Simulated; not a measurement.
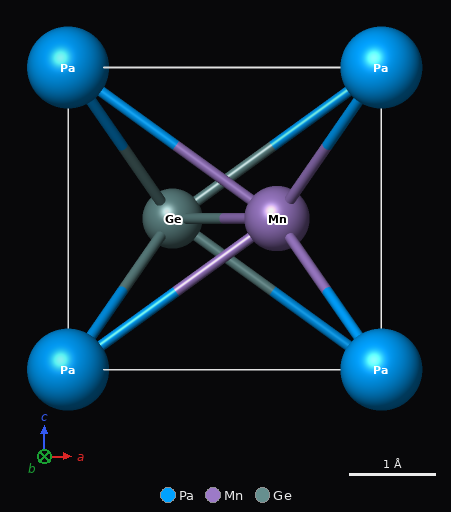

This is the input geometry for a relaxation of a crystal of PaMnGe (built on the BaPtSb type) (coarse preliminary run). A ball-and-stick model of the cell of the calculation, seen along the b axis.

Case: volume 18.308 Å^3/atom.

All numbers below come from DFT PBEsol, scalar-relativistic, plane waves, PAW.

Input file:
```yaml
crystal:
  lattice:
    - [4.2349377345, 0.0, 0.0]
    - [-2.1174688672, 3.6675636615, 0.0]
    - [0.0, 0.0, 3.5362274906]
  atoms:
    - { symbol: Pa, position: [0.0, 0.0, 0.0], spin: -0.43 }
    - { symbol: Mn, position: [0.6666666667, 0.3333333333, 0.5], spin: 2.51 }
    - { symbol: Ge, position: [0.3333333333, 0.6666666667, 0.5] }
basis:
  ecutwfc: 420
  ecutrho_ratio: 4
kpoints:
  mp_grid: { grid: [6, 6, 4] }
hamiltonian:
  xc: pbesol
scf:
  occupations: { method: gaussian, width: 0.05 }
output:
  forces: true
  stress: true
  eigenvalues: true
  populations: true
magnetization:
  spin_polarized: true
relax:
  f_tol: 0.04
  max_steps: 40
  cell: { stress_tol: 0.4, fix: [volume] }
```

What does the optimiser find from here?

No atom moves by more than 0.005 Å relative to the cell. The drawn cell changes at constant volume: a = b 4.235 → 4.256 Å (+0.5 %), c 3.536 → 3.501 Å (−1.0 %). Among the contacts that change: Pa1–Pa1 3.536 → 3.501 Å, Mn2–Ge3 2.445 → 2.457 Å. The space group stays P-6m2 (No. 187). After 1 accepted move (2 points after the start) the energy has fallen by 1.0 meV per atom. All forces vanish by symmetry, so only the cell relaxes. Pressure: −2.08 GPa at the start and −2.33 GPa at the end. At 1 point the geometry stayed and the basis and grid were re-selected for the new cell (energy shift of less than 0.05 meV per atom at most each time). The run took about 90 core-seconds on a shared host.

The structure at the end:

```
Pa Mn Ge
1.0
     4.25591    0.00000    0.00000
    -2.12796    3.68573    0.00000
     0.00000    0.00000    3.50146
Pa Mn Ge
1 1 1
Direct
  0.00000 0.00000 0.00000
  0.66667 0.33333 0.50000
  0.33333 0.66667 0.50000
```

The end point in the same view:

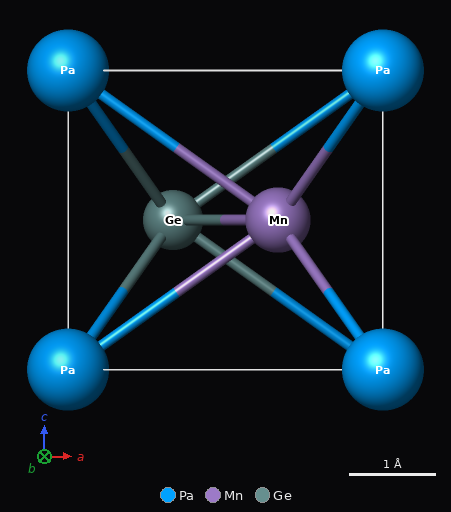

Limits of the set-up: the k-point mesh is coarse for a cell with partly filled bands.
